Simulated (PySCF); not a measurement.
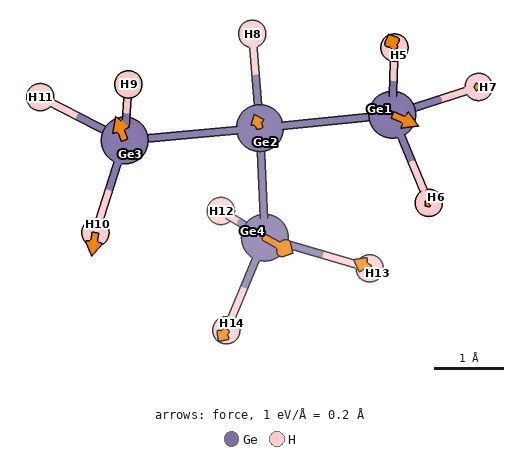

Starting geometry of Ge4H10 with the computed forces as orange arrows. Style: ball-and-stick. Shown from a free direction.

The start comes from GFN2-xTB. Its atoms were then displaced at random by about 0.03 Å.

These are results of PBE0-D3(BJ)/def2-SVP geometry optimisation, gas phase (PySCF 2.14.0, density-fitted response routines), not measurements. 

> What follows when this structure is relaxed?

It isn't relaxed: the largest force vector, on Ge4, is 3.56 eV/Å. The final displacements have little in common with the starting forces (cosine between the two patterns 0.13). Over 14 geometry steps the energy falls by 0.759 eV. The atom that moves furthest after the best rigid fit is H13 (0.72 Å). By element the largest moves are H 0.72 Å, Ge 0.19 Å. Near-neighbour distances that change, for instance: Ge2–Ge4 2.290 → 2.425 Å, Ge4–H13 1.669 → 1.541 Å, Ge1–Ge2 2.330 → 2.425 Å, Ge3–H10 1.451 → 1.540 Å. Bond angles that change, for instance: Ge2–Ge4–H14 120.0° → 109.1°, H13–Ge4–H14 98.8° → 108.6°, H6–Ge1–H7 99.6° → 108.6°. Among other motions, groups turn about Ge2–Ge4 by about 30°, Ge2–Ge3 by about 25°.

The PBE0-D3(BJ)/def2-SVP geometry optimisation behind this (14 atoms in its input) needed 9.8 min (wall time) on one thread of Arm Neoverse N1, with a peak memory of 0.84 GiB. The host was shared, so the time is rough.
